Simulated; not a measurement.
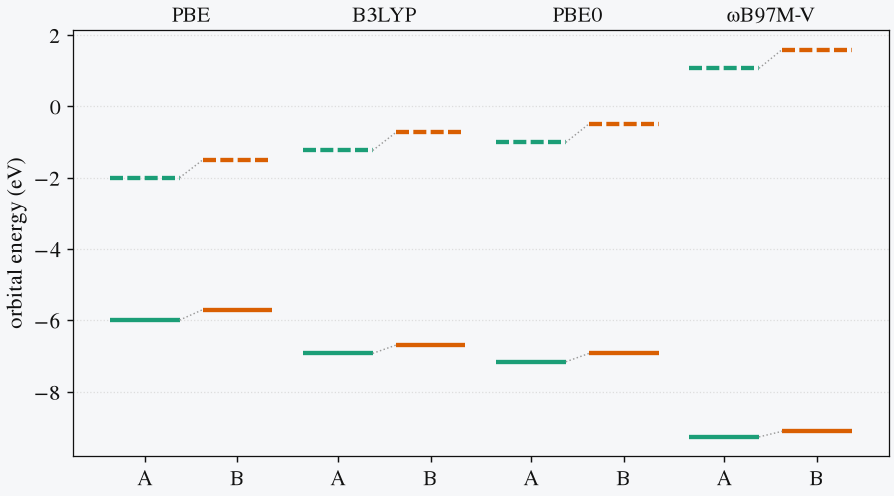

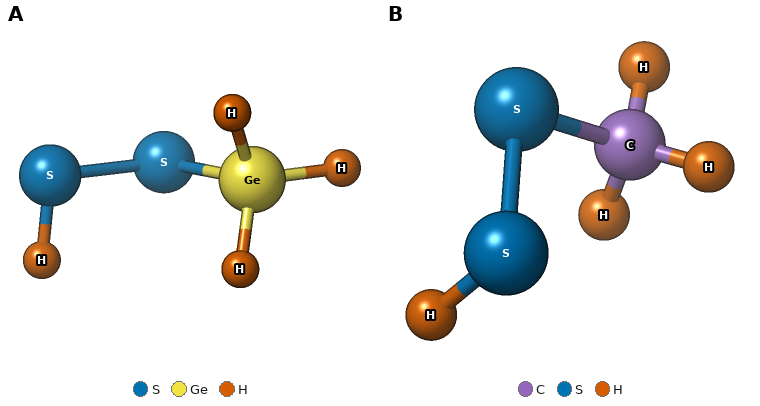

One change: A, GeH₄S₂ (SMILES S[S][GeH3]), becomes B, CH₄S₂ (SMILES CSS). GeH₃ on S is replaced by CH₃. HOMO (solid) and LUMO (dashed) computed in def2-TZVPP at PBE0-D4/def2-TZVP geometries, both minima by their frequencies, gas phase. Empty levels above zero depend strongly on the basis.

Question: What does the change do to HOMO and LUMO?

Answer: PBE: the HOMO rises by 0.29 eV, the LUMO rises by 0.50 eV, and the separation goes from 3.99 to 4.20 eV. B3LYP: the HOMO rises by 0.23 eV, the LUMO rises by 0.51 eV, and the separation goes from 5.69 to 5.96 eV. PBE0: the HOMO rises by 0.23 eV, the LUMO rises by 0.52 eV, and the separation goes from 6.15 to 6.43 eV. ωB97M-V: the HOMO rises by 0.16 eV, the LUMO rises by 0.53 eV, and the separation goes from 10.33 to 10.70 eV.

Question: Do the functionals agree on the effect?

Answer: They agree on the direction for both levels; the HOMO shift lies between 0.16 and 0.29 eV and the LUMO shift between 0.50 and 0.53 eV, while the separations themselves differ by up to 6.5 eV between functionals.
